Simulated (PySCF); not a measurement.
**NMR shielding calculation, with input and output: C3H11AsBN**

C3H11AsBN, computed with GIAO B3LYP/pcSseg-1 NMR shielding, non-relativistic, gas phase (PySCF 2.14.0).

The geometry comes from this level: GFN2-xTB. Figures and captions count atoms from 1; the log counts them from 0 in places.

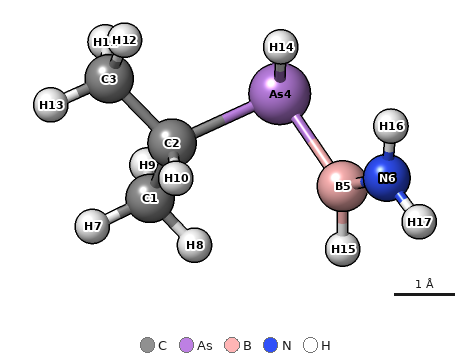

*The structure (ball-and-stick view, seen at a tilt; atoms are numbered from 1 in the order of the input).*

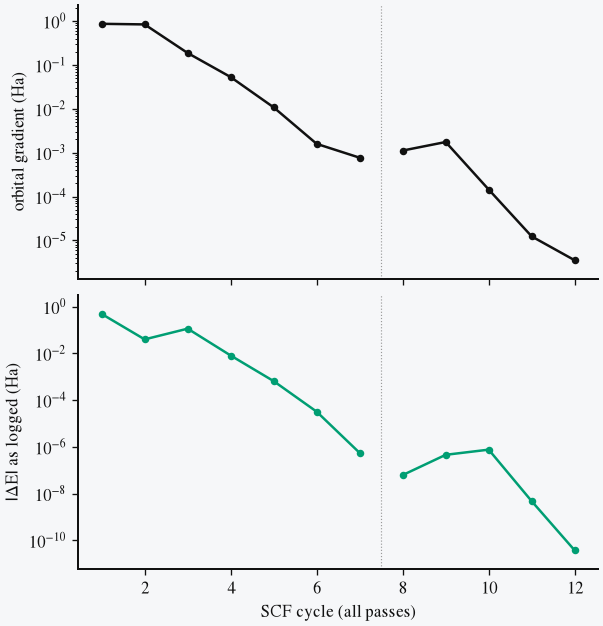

*Convergence of the self-consistent field: orbital gradient and size of the energy change against the SCF cycle. The dotted line marks the change from a coarse to the final integration grid.*

The first 7 cycles use a coarse grid, the final grid takes over at cycle 8, and the field converges after 12 cycles in all.

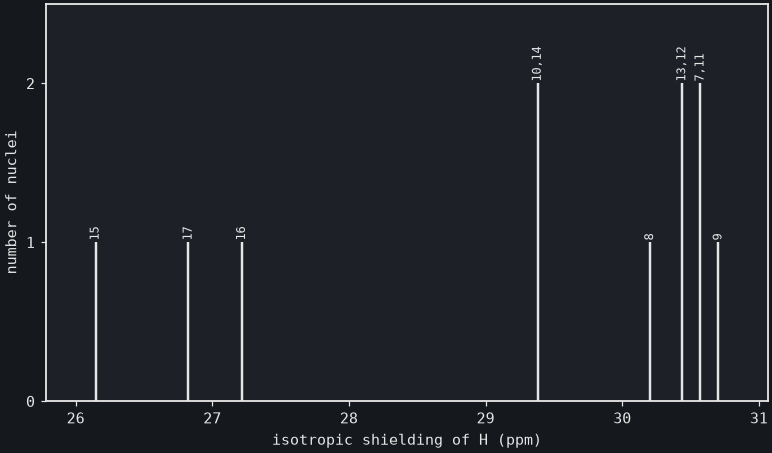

*Isotropic shieldings of the hydrogen nuclei in this fixed geometry, labelled by atom number; shielding grows to the right, so chemical shift grows to the left.*

The least shielded is H15 (26.1 ppm), the most shielded H9 (30.7 ppm).

These pictures come from the run below.

### The input
```
{"job": {"kind": "nmr", "xc": "B3LYP", "basis": "pcSseg-1", "pop": false}, "charge": 0, "multiplicity": 1}
C     -1.671073    -0.944524     0.502595
C     -0.808638     0.255125     0.133418
C     -1.656145     1.364532    -0.476370
As     0.628251    -0.333816    -1.163477
B      1.910133    -0.955307     0.276224
N      3.101277    -0.298304     0.505149
H     -2.453914    -0.663868     1.208261
H     -1.065285    -1.727759     0.958930
H     -2.146002    -1.355756    -0.389153
H     -0.332211     0.637164     1.043857
H     -2.126690     1.018096    -1.397083
H     -1.037369     2.230224    -0.714839
H     -2.439009     1.681720     0.213747
H      1.246987     1.054307    -1.261241
H      1.666785    -1.885539     0.955883
H      3.400990     0.501656    -0.031569
H      3.774914    -0.565919     1.205594
```

The first line tells a small driver script what to run in PySCF; the rest is the geometry in Å.

Command:
```bash
OMP_NUM_THREADS=1 python <driver script> task.json out
```

### The program's output
```
coarse grid: 60368 points
cycle   1  E = -2436.1751898959  dE = -4.879e-01  |g| = 8.680e-01  |ddm| = 3.577e+00
cycle   2  E = -2436.1353530503  dE =  3.984e-02  |g| = 8.406e-01  |ddm| = 1.021e+00
cycle   3  E = -2436.2498921478  dE = -1.145e-01  |g| = 1.873e-01  |ddm| = 7.126e-01
cycle   4  E = -2436.2580189521  dE = -8.127e-03  |g| = 5.299e-02  |ddm| = 2.091e-01
cycle   5  E = -2436.2586708907  dE = -6.519e-04  |g| = 1.080e-02  |ddm| = 4.711e-02
cycle   6  E = -2436.2587030134  dE = -3.212e-05  |g| = 1.590e-03  |ddm| = 1.307e-02
cycle   7  E = -2436.2587035652  dE = -5.518e-07  |g| = 7.684e-04  |ddm| = 2.511e-03
final grid: 127992 points
cycle   8  E = -2436.2586822672  dE =  6.244e-08  |g| = 1.119e-03  |ddm| = 3.160e-03
cycle   9  E = -2436.2586818081  dE =  4.591e-07  |g| = 1.752e-03  |ddm| = 2.376e-03
cycle  10  E = -2436.2586825713  dE = -7.632e-07  |g| = 1.445e-04  |ddm| = 1.472e-03
cycle  11  E = -2436.2586825760  dE = -4.744e-09  |g| = 1.234e-05  |ddm| = 1.224e-04
cycle  12  E = -2436.2586825761  dE = -3.729e-11  |g| = 3.526e-06  |ddm| = 1.877e-05
converged SCF energy = -2436.2586825761

GIAO shielding tensors (ppm)
atom      isotropic    diamagn.    paramagn.     s11        s22        s33       span
  0 C      156.010     247.023     -91.013    140.433    146.536    181.061     40.628
  1 C      149.314     245.987     -96.673    132.855    155.249    159.838     26.983
  2 C      152.405     245.949     -93.544    132.107    144.066    181.043     48.936
  3 As    1508.757    2877.796   -1369.039   1371.077   1489.561   1665.634    294.557
  4 B       48.263     195.783    -147.520     -5.553     36.576    113.767    119.319
  5 N      136.931     314.791    -177.860     37.508    175.551    197.735    160.227
  6 H       30.557      30.083       0.474     26.448     27.429     37.794     11.346
  7 H       30.203      31.426      -1.223     24.794     29.278     36.538     11.744
  8 H       30.704      30.850      -0.146     27.157     29.177     35.779      8.622
  9 H       29.366      33.904      -4.538     24.928     29.144     34.026      9.098
 10 H       30.587      30.534       0.053     27.217     29.014     35.529      8.311
 11 H       30.439      30.946      -0.507     25.211     29.271     36.835     11.624
 12 H       30.438      29.671       0.767     26.233     27.332     37.748     11.516
 13 H       29.396      33.449      -4.053     22.608     26.807     38.773     16.165
 14 H       26.145      31.284      -5.139     22.984     25.547     29.905      6.921
 15 H       27.216      31.810      -4.594     21.905     26.782     32.962     11.057
 16 H       26.825      28.300      -1.474     21.905     23.002     35.569     13.664
```

### Summary

```csv
quantity,value
outcome,converged
total energy,−2436.258683 hartree
HOMO,−6.37 eV
LUMO,−0.24 eV
dipole moment,2.43 D
"isotropic shielding, C",149.3 to 156.0 ppm
"isotropic shielding, As",1508.8 ppm
"isotropic shielding, B",48.3 ppm
"isotropic shielding, N",136.9 ppm
"isotropic shielding, H",26.1 to 30.7 ppm
hardware,"1 CPU thread, shared host"
wall time,22 s
peak memory,0.9 GiB
```

### Notes

Settings chosen away from the usual ones: B3LYP/pcSseg-1. Spin–orbit coupling is left out, which matters for the heavy atoms.

Hardware used: one thread of Arm Neoverse V2. The machine was shared with other jobs.
